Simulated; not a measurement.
## C$_{2}$H$_{7}$NOSi: molecular dynamics (part 4 of 4)

Continued. System: C$_{2}$H$_{7}$NOSi, SMILES C=C(O)N[SiH3]. Method: RKS revPBE-D4/STO-3G. It belongs to a series of runs on one base structure; here: dynamics from the start.

Geometry of the input (Å):
```
C  -1.4789  0.7072  0.4039
C  -0.6245  -0.2802  0.7991
O  -0.9931  -1.1591  1.8702
N  0.6478  -0.6230  0.1797
Si 1.1625  0.2560  -1.2915
H  -2.4867  0.7765  0.8322
H  -1.1799  1.4677  -0.3276
H  -0.3165  -1.9354  1.7215
H  1.4047  -0.6679  0.9195
H  1.3195  1.6967  -1.0879
H  0.1682  0.0174  -2.3270
H  2.4537  -0.3112  -1.6582
```

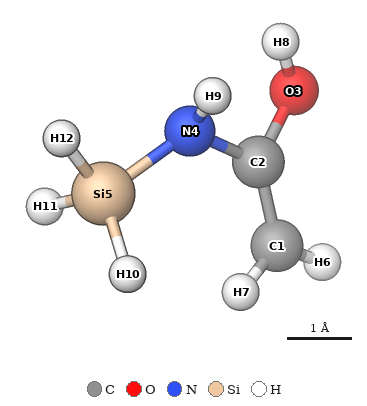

**Figure 1.** The geometry at step 275 of the log (ball-and-stick view, seen at a tilt; atoms are numbered from 1 in the order of the input).

Trajectory as extended XYZ, continued:
```
12
Properties=species:S:1:pos:R:3:forces:R:3 step=125 time_fs=62.5 energy=-13434.09708 temperature=225.6
C    -1.4589    0.8203    0.4508    1.2203  -1.5480   0.5330
C    -0.6066   -0.2030    0.8690   -0.5377   0.7601  -1.2828
O    -1.0036   -1.3242    1.6798    0.7668   0.1522   0.9419
N     0.7047   -0.4241    0.3154   -0.0976   0.2995  -0.4964
Si    1.1265    0.1671   -1.3086   -0.9704   1.8874   1.1647
H    -2.4887    0.8444    0.7645   -0.8432  -0.0590   0.3170
H    -1.1581    1.5643   -0.2928    0.2868   0.0590   0.0654
H    -0.0263   -1.6819    1.9579   -1.4606   0.2057  -0.3702
H     1.3820   -0.6835    1.0661    0.6370   0.0631  -0.1775
H     1.1568    1.6839   -1.3318    0.1827  -1.1279  -0.0734
H     0.0520   -0.2449   -2.1709   -0.2793  -0.2168  -0.3643
H     2.3714   -0.3730   -1.6991    1.0952  -0.4753  -0.2574
12
Properties=species:S:1:pos:R:3:forces:R:3 step=150 time_fs=75.0 energy=-13434.16018 temperature=309.2
C    -1.4750    0.7716    0.4813    1.0491   0.4615  -0.1971
C    -0.5885   -0.2008    0.8890   -0.4470  -0.0616  -0.6243
O    -1.0388   -1.3103    1.6723    0.5475  -0.1536   0.6791
N     0.7225   -0.3869    0.2928   -0.1658  -0.1254   0.4115
Si    1.1237    0.1636   -1.3099   -0.4542   2.0628  -0.1261
H    -2.5239    0.8859    0.7981    0.2174  -0.3478   0.0149
H    -1.0367    1.5731   -0.1525   -0.4644  -0.1843   0.2651
H    -0.1225   -1.7983    1.8475   -0.5597   0.1000  -0.1606
H     1.5540   -0.4810    0.9311   -0.4267   0.0253   0.3945
H     1.2672    1.6822   -1.4329   -0.1212  -1.3442   0.0229
H     0.1801   -0.3524   -2.2510   -0.6986  -0.0119  -0.3942
H     2.3368   -0.4845   -1.5813    1.5236  -0.4206  -0.2856
12
Properties=species:S:1:pos:R:3:forces:R:3 step=175 time_fs=87.5 energy=-13434.01203 temperature=232.2
C    -1.4310    0.7441    0.5203   -3.3478   1.2713   0.1774
C    -0.5989   -0.2330    0.8390    1.3364  -1.5790   0.4887
O    -1.0733   -1.2815    1.7128   -1.1284   1.5823   0.1056
N     0.7293   -0.3569    0.3113    0.5127  -0.3947   0.2388
Si    1.1386    0.1561   -1.3402   -0.4285   2.8273   0.9188
H    -2.4875    0.5727    0.8735    0.7373   0.7029  -0.4636
H    -1.1667    1.6887    0.0299    0.0723  -0.1262  -0.1254
H    -0.3937   -2.0058    1.5880    1.5013  -1.2482  -0.4104
H     1.4524   -0.2332    1.0741    0.0784  -0.1169  -0.3762
H     1.3578    1.6511   -1.6120   -0.4794  -1.2495   0.5224
H     0.1026   -0.2571   -2.2268   -0.4473  -0.5811  -0.4813
H     2.4273   -0.3449   -1.4893    1.5929  -1.0881  -0.5947
12
Properties=species:S:1:pos:R:3:forces:R:3 step=200 time_fs=100.0 energy=-13433.94104 temperature=205.1
C    -1.5199    0.7660    0.5695    1.4538  -0.5903  -0.4772
C    -0.6113   -0.2684    0.8015   -1.0547   1.7697   0.4853
O    -1.0723   -1.2628    1.7451    1.0497  -1.3937  -1.2269
N     0.7839   -0.3690    0.3277   -0.8912  -0.3135  -0.8446
Si    1.1748    0.1614   -1.3588   -1.9132   2.0343   1.8584
H    -2.5878    0.7511    0.8217   -0.0093  -0.4699   0.2905
H    -1.2130    1.6814    0.0437    0.2242  -0.0127  -0.1182
H    -0.6215   -2.1431    1.3144   -0.3824   1.0327   0.8627
H     1.4866   -0.1294    1.0687    0.0234  -0.0044   0.3022
H     1.1452    1.6928   -1.4618    0.2771  -1.4576  -0.1580
H     0.1613   -0.4416   -2.1504   -0.8332  -0.0942  -0.5976
H     2.3476   -0.4556   -1.7629    2.0558  -0.5004  -0.3765
12
Properties=species:S:1:pos:R:3:forces:R:3 step=225 time_fs=112.5 energy=-13434.00455 temperature=279.8
C    -1.5386    0.7783    0.5624    1.7686  -0.8024  -0.2375
C    -0.6432   -0.2249    0.8246    0.7275  -0.0438  -0.5492
O    -1.0343   -1.2586    1.7266    0.1813  -1.1472  -0.2076
N     0.7582   -0.4078    0.3033   -0.7403  -0.0085   0.5162
Si    1.1816    0.1475   -1.3421   -1.8309   3.0936   0.8938
H    -2.5354    0.6746    0.9647   -0.8360   0.3474   0.0619
H    -1.1809    1.6248   -0.0293   -0.4303   0.4369  -0.0320
H    -0.5688   -2.1265    1.3110   -0.1286   1.1431   0.4607
H     1.4129   -0.1125    1.0857    0.0557  -0.1188  -0.2540
H     1.1877    1.6701   -1.5454   -0.1242  -1.3515   0.3700
H     0.1310   -0.3631   -2.1457   -0.5941  -0.4772  -0.7019
H     2.4365   -0.2175   -1.7920    1.9515  -1.0716  -0.3204
12
Properties=species:S:1:pos:R:3:forces:R:3 step=250 time_fs=125.0 energy=-13434.07836 temperature=381.9
C    -1.4902    0.7796    0.5294   -2.8741   1.4957   0.3636
C    -0.6236   -0.1850    0.8278    0.2217  -1.5309   0.7679
O    -0.9951   -1.2751    1.7024   -1.5443   1.5650   0.2625
N     0.6755   -0.4561    0.2893    1.3353   0.2162  -0.5351
Si    1.1593    0.1551   -1.3269   -1.4246   2.4689   1.1743
H    -2.5136    0.7534    0.9756    0.5460  -0.3591  -0.1293
H    -1.3747    1.7021   -0.0383    0.9146   0.0399  -0.4309
H    -0.1806   -1.8342    1.5308    1.4739  -1.2961  -0.2255
H     1.4252   -0.2197    1.0099   -0.2243  -0.1273  -0.1137
H     1.1626    1.6819   -1.4411    0.0662  -1.3723   0.0895
H     0.2554   -0.3635   -2.2916   -0.4986  -0.4534  -0.6758
H     2.4496   -0.3399   -1.3842    2.0080  -0.6468  -0.5473
12
Properties=species:S:1:pos:R:3:forces:R:3 step=275 time_fs=137.5 energy=-13433.90128 temperature=278.7
C    -1.5288    0.8269    0.5163    1.5525  -1.4413   0.2437
C    -0.6333   -0.1921    0.8504   -0.3130   0.2572  -0.5599
O    -0.9608   -1.2858    1.6901   -0.3521  -0.3176   1.3765
N     0.6661   -0.4871    0.2382   -0.8601   0.4345   0.3503
Si    1.1417    0.1649   -1.3023   -0.0502   2.3908   0.1173
H    -2.5754    0.8528    0.9001    0.7094   0.1656  -0.3305
H    -1.0886    1.5649   -0.1812   -0.8024   0.1527   0.1591
H    -0.0009   -1.6562    1.9375   -0.7933   0.1494  -0.4743
H     1.4511   -0.4622    0.9365    0.0394   0.0390   0.2672
H     1.1708    1.6877   -1.3333   -0.1338  -1.2230  -0.1871
H     0.4881   -0.4196   -2.4094   -1.1035  -0.2356  -0.7571
H     2.4304   -0.3378   -1.3839    2.1071  -0.3719  -0.2052
12
Properties=species:S:1:pos:R:3:forces:R:3 step=300 time_fs=150.0 energy=-13434.00232 temperature=397.6
C    -1.4583    0.8046    0.4931    0.2953  -0.5472  -0.1267
C    -0.6426   -0.2464    0.8398   -0.5751   0.8695  -0.6675
O    -1.0054   -1.2820    1.7676    1.2714  -0.0653   0.6183
N     0.6232   -0.4804    0.2229    1.4149  -0.5044   0.3031
Si    1.1771    0.1828   -1.3179   -2.3180   2.9378   0.7477
H    -2.4635    0.8904    0.8825   -0.6420  -0.0353   0.3217
H    -1.1840    1.5239   -0.2968    0.1780  -0.2046   0.2445
H    -0.0118   -1.6419    1.9984   -1.6245   0.1825  -0.2616
H     1.3408   -0.6927    0.9715    0.1562   0.0752  -0.4031
H     1.0089    1.6862   -1.4194    0.1920  -1.0205   0.3494
H     0.2504   -0.2653   -2.2920   -0.3726  -0.7544  -0.8983
H     2.5237   -0.0117   -1.5573    2.0244  -0.9331  -0.2274
12
Properties=species:S:1:pos:R:3:forces:R:3 step=325 time_fs=162.5 energy=-13434.07008 temperature=494.2
C    -1.4328    0.7370    0.4794   -1.7631   0.9298  -0.0312
C    -0.6381   -0.2938    0.8025    1.5686  -1.6721   1.5798
O    -1.0746   -1.2278    1.8694   -1.2732   2.3780  -1.1836
N     0.6747   -0.5070    0.2169    0.0311  -0.1356  -0.5772
Si    1.1834    0.2419   -1.3517   -2.1807   0.7019   2.1813
H    -2.4354    0.8741    0.9196    0.2089  -0.3118  -0.0711
H    -1.1570    1.4777   -0.2599    0.3463   0.3562  -0.3563
H    -0.3140   -1.8706    1.9239    1.7886  -1.3484  -0.1155
H     1.4328   -0.8822    0.8489   -0.4607   0.1658   0.0670
H     0.9635    1.7262   -1.2702    0.4055  -0.8419  -0.3552
H     0.3381   -0.3980   -2.3028   -0.5518   0.0070  -0.8961
H     2.4847   -0.2048   -1.5549    1.8803  -0.2289  -0.2419
12
Properties=species:S:1:pos:R:3:forces:R:3 step=350 time_fs=175.0 energy=-13434.01167 temperature=483.2
C    -1.4534    0.6706    0.4570    0.6119  -0.4789   0.1875
C    -0.5859   -0.3382    0.8377   -0.2494   1.2093  -1.1078
O    -1.0968   -1.1286    1.9042    0.8471  -1.4825   0.2086
N     0.7185   -0.5565    0.1739   -2.1964   0.0856   0.3795
Si    1.1561    0.2628   -1.3397    0.2938   1.1902   0.7274
H    -2.4858    0.6841    0.8866    0.7637   0.2717  -0.4631
H    -1.0487    1.4704   -0.1849   -0.5812   0.0895   0.0446
H    -0.6863   -2.0945    1.7579   -0.0722   0.7131   0.0035
H     1.4480   -0.9833    0.7790    0.4031  -0.0269   0.1855
H     1.2364    1.7507   -1.3728   -0.4818  -0.5790   0.3761
H     0.4759   -0.1448   -2.5291   -0.7654  -0.4043  -0.3120
H     2.5025   -0.1080   -1.4741    1.4268  -0.5878  -0.2297
12
Properties=species:S:1:pos:R:3:forces:R:3 step=375 time_fs=187.5 energy=-13433.96805 temperature=478.4
C    -1.4339    0.6361    0.3998    0.0186   0.8244  -0.2333
C    -0.5448   -0.3205    0.8242   -2.8936   1.9225  -0.0477
O    -1.0431   -1.0909    1.9393    0.8183  -2.7342  -1.1555
N     0.6321   -0.6187    0.1518    2.6793  -0.9414  -0.6865
Si    1.1726    0.2750   -1.3198   -1.4575   1.0180   1.4745
H    -2.4480    0.5926    0.7850   -0.4646  -0.0202   0.4219
H    -1.2576    1.5366   -0.2315    0.4392  -0.7595   0.1108
H    -0.9443   -2.1094    1.5207   -0.0190   1.8072   1.1598
H     1.4299   -0.9184    0.7827   -0.2475  -0.0086  -0.0372
H     1.0625    1.7352   -1.0761    0.3098  -0.4695  -0.1498
H     0.2405   -0.0193   -2.3760   -0.0703  -0.3043  -0.4963
H     2.5242   -0.1166   -1.5031    0.8873  -0.3343  -0.3607
12
Properties=species:S:1:pos:R:3:forces:R:3 step=400 time_fs=200.0 energy=-13434.06397 temperature=577.3
C    -1.4938    0.6859    0.3447   -0.0923   0.0873   0.1757
C    -0.6399   -0.2481    0.7926    2.3430  -3.3863   0.3224
O    -0.9414   -1.1058    1.9454   -0.4578   2.6256   0.3092
N     0.6525   -0.7362    0.1113   -1.7457   0.6503   0.9774
Si    1.1684    0.2919   -1.2668   -0.4973  -0.1529   0.5012
H    -2.4695    0.7794    0.8256   -0.2889   0.2797  -0.1179
H    -1.1749    1.3207   -0.4721   -0.2590   0.6937  -0.3575
H    -0.8455   -2.0412    1.5850    0.5376  -1.2743  -0.9336
H     1.3732   -0.8779    0.8852   -0.1175   0.1864  -0.1715
H     1.1526    1.7122   -0.8639    0.1591  -0.1906  -0.4514
H     0.2066   -0.0654   -2.2841   -0.3018   0.4443  -0.3141
H     2.4304   -0.1841   -1.7550    0.7206   0.0368   0.0601
```

Key numbers:

| quantity | value |
| --- | --- |
| outcome | finished |
| mean temperature over the second half | 389 K |
| trajectory | 400 steps, 200 fs |
| ensemble | nvt_nose_hoover |
| temperature in the input | 400.0 K |
| time step | 0.5 fs |
| potential energy (last step) | −13434.0640 eV |
| mean-field energy (last step) | −13433.2608 eV |
| largest force (length of the vector) (last step) | 4.130 eV/Å |
| hardware | 1 thread of Arm Neoverse V1, 24 GiB of memory available, shared host |
| wall time | 11 min |
| peak memory | 0.083 GiB |

So short a trajectory is not equilibrated.
